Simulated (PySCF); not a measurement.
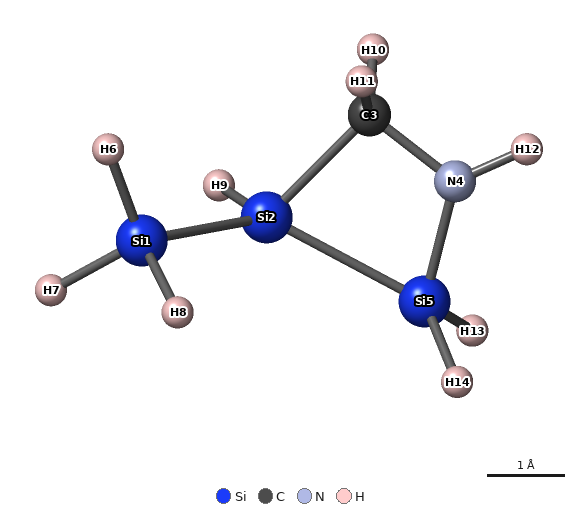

This is the input geometry for a relaxation of CH9NSi3. Style: ball-and-stick. Shown at a tilt.

The start comes from GFN2-xTB. Its atoms were then displaced at random by about 0.01 Å.

Level of theory: PySCF 2.14.0, density-fitted response routines, PBE0-D3(BJ)/def2-SVP geometry optimisation, gas phase.

```xyz
14

Si    2.3752    0.5980    0.8442
Si    0.5308   -0.1896   -0.3370
C    -0.7206   -1.2074    0.7426
N    -1.8377   -0.3761    0.5069
Si   -1.5328    0.8610   -0.6292
H     2.9115   -0.2862    1.8382
H     3.4574    0.9358   -0.0837
H     2.0659    1.8720    1.5509
H     0.9638   -1.0577   -1.4287
H    -0.8618   -2.2393    0.4285
H    -0.4713   -1.2510    1.8294
H    -2.7358   -0.6607    0.9357
H    -2.3377    0.7815   -1.8738
H    -1.8139    2.2048   -0.0517
```

> Where does the relaxation end?

H7 moves most after the best rigid fit: 0.72 Å. By element the largest moves are H 0.72 Å, Si 0.21 Å, N 0.10 Å, C 0.09 Å. Among the contacts that change: Si1–H6 1.434 → 1.497 Å, C3–N4 1.412 → 1.459 Å, N4–Si5 1.707 → 1.743 Å, Si1–H7 1.465 → 1.496 Å. Bond angles that change, for instance: Si1–Si2–Si5 127.7° → 117.1°, C3–Si2–H9 107.2° → 114.8°, Si2–Si1–H6 116.1° → 111.4°. Among other motions, torsion angles change about Si1–Si2 by about 30°. The energy falls by 0.294 eV in 13 geometry steps. Cost: 97 s on 1 thread of Arm Neoverse V1, on a shared host.

The structure at the end:

```xyz
14

Si    2.2786    0.6403    0.8158
Si    0.5341   -0.3951   -0.3454
C    -0.7664   -1.2331    0.8209
N    -1.8624   -0.3020    0.5762
Si   -1.4194    0.8459   -0.6582
H     3.2130   -0.3673    1.4105
H     3.0668    1.5350   -0.0877
H     1.6996    1.4615    1.9242
H     1.0479   -1.2705   -1.4450
H    -0.9838   -2.2739    0.5125
H    -0.4442   -1.2641    1.8790
H    -2.7343   -0.4327    1.0772
H    -2.1662    0.7523   -1.9571
H    -1.4704    2.2889   -0.2507
```

The end point in the same view:

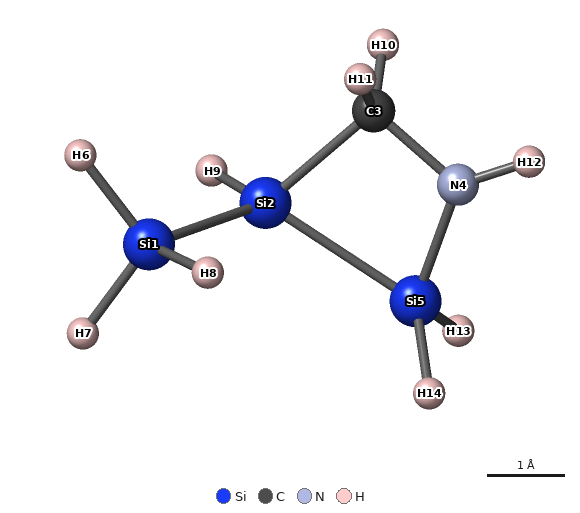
